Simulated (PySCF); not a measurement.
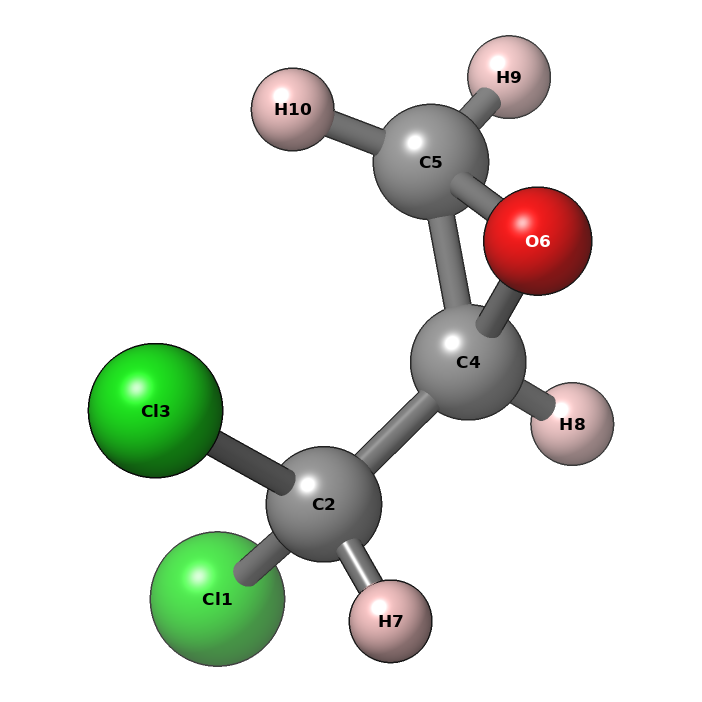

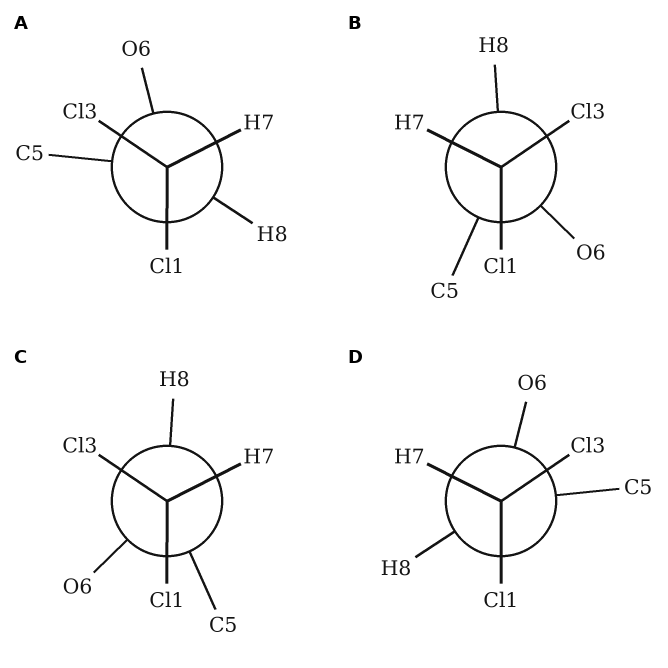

Distant atoms are faded towards the background colour. Bonds that would overlap in a projection are set slightly apart. Computed geometry: PBE0-D3(BJ)/def2-SVP optimisation. No frequency run is at hand to confirm it as a minimum.

Which Newman projection shows the view along C2–C4, with C2 in front?

A. The torsion angle Cl1–C2–C4–O6 is 166°, antiperiplanar (anti).

Timing: the PBE0-D3(BJ)/def2-SVP geometry optimisation behind this (10 atoms in its input) took 22 s (wall time) on one thread (processor not recorded).
